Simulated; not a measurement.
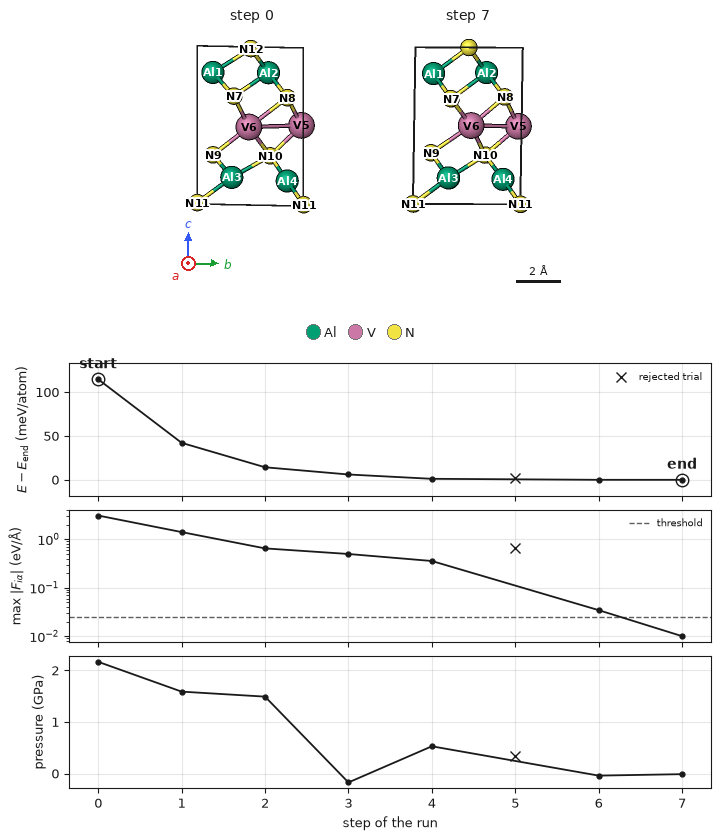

First and last geometry of a relaxation of solid Al₂VN₃ (a generated structure, set up in P1) (coarse preliminary run), with the history of the run. Style: ball-and-stick. Shown: the cell of the calculation, along the a axis.

Method: DFT PBE, scalar-relativistic, plane waves, PAW. (plane-wave cutoff 420 eV; k-point mesh 8 × 4 × 4; occupations gaussian; smearing width 0.2 eV; no spin polarisation; cell and atoms relaxed; force threshold 0.025 eV/Å; at most 60 steps)

Read the history and describe the run.

Answer. The run was cut off at its time limit before the program reported convergence, but its last step already meets the force threshold: the largest component is 0.01 eV/Å against 0.025 eV/Å. The pressure is within 0.01 GPa of its target. Over 6 accepted moves (7 points after the start) the energy falls by 115 meV per atom. The largest force component goes from 3.1 to 0.01 eV/Å. The pressure goes from 2.17 to −0.01 GPa. The line search rejected the trial step at point 5 of the run, counted from 0. The largest move relative to the cell is that of V6, 0.23 Å roughly along [1 3 1]. By element the largest moves are V 0.23 Å, N 0.15 Å, Al 0.12 Å. The volume changes by −0.7 %, with a 2.873 → 2.852 Å (−0.7 %), b 4.918 → 4.966 Å (+1.0 %), c 7.314 → 7.242 Å (−1.0 %), α 91.1° → 89.3°, β 90.3° → 90.0°, γ 89.2° → 90.0°. Near-neighbour distances that change, for instance: V5–V6 2.860 → 3.132 Å, V5–V6 (another image) 2.875 → 2.604 Å, V5–V6 (another image) 2.892 → 3.132 Å, V6–N10 2.268 → 2.067 Å. Bond angles that change, for instance: Al3–N10–V6 82.9° → 95.5°, V5–N7–V6 82.6° → 92.0°, Al3–N10–V6 86.1° → 95.5°. The space group (tolerance 0.01 Å) goes from P1 (No. 1) to P2_1/m (No. 11).

Timing: the PBE cell relaxation behind this (12 atoms in its input) was stopped at its time limit after 9.4 min of wall time on one thread of Intel Xeon at 2.5 GHz (Skylake/Cascade Lake), with a peak memory of 0.54 GiB. Command: `dft run input.yaml --threads 1 --pin off --max-ram 2560MiB --backend cpu --events-out ev --progress --plain --runs-dir out`. The host was shared, so the time is rough. The program was a development build.
